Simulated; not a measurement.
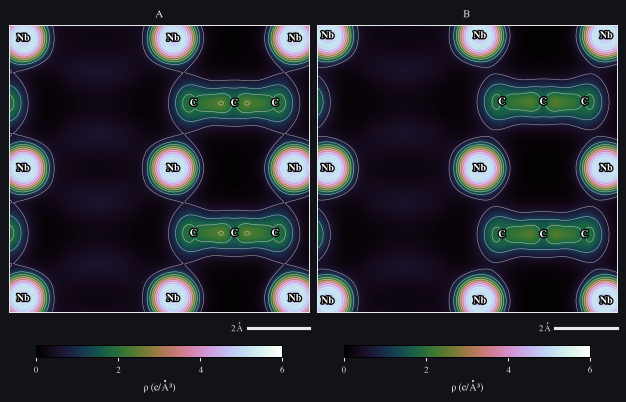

Nb$_{3}$C$_{5}$. The valence pseudo-density of two cells that differ in size and shape, on the (110) plane of each (indices in the axes of the calculation cell), at one length scale and on one colour scale; one has 9.8 and the other 10.4 Å³ an atom.

Space group Pmmm; a generated structure, not necessarily the stable one; computed without spin polarisation.

Method: DFT PBE, scalar-relativistic, plane waves, PAW.

In a PAW calculation such maps are meaningful between the atoms, not at the nuclei.

The larger cell:

```
Nb C
1.0
     2.99499    0.00000    0.00000
     0.00000    3.08478    0.00000
     0.00000    0.00000    9.03446
Nb C
3 5
Direct
  0.00000 0.50000 0.72707
  0.00000 0.50000 0.27293
  0.00000 0.00000 0.00000
  0.50000 0.00000 0.64812
  0.50000 0.50000 0.08552
  0.50000 0.50000 0.91448
  0.50000 0.00000 0.35188
  0.50000 0.00000 0.50000
```

The smaller cell: a = 2.943 Å, b = 3.022 Å, c = 8.806 Å, α = 90.00°, β = 90.00°, γ = 90.00°.

Q: Which is the denser cell? Describe the effect of the change.

A: Panel A is the smaller cell, by 6 % in volume. From the larger cell to the smaller, the shortest Nb–C contact goes from 2.26 to 2.21 Å, and the density at its midpoint from 0.55 to 0.62 e/Å³; C–C goes from 1.34 to 1.33 Å; the pressure goes from 8 to 27 GPa.

Time and hardware: of two timed runs behind this (PBE fixed-volume relaxation; inputs of 8 atoms), the shorter took 2 min of wall time and the longer 2.2 min, on one thread of Arm Neoverse V2. Launch command: `dft run input.yaml --threads 1 --pin off --max-ram 2560MiB --backend cpu --events-out ev --progress --plain --runs-dir out`. The hosts were shared with other jobs. The program was a development build.
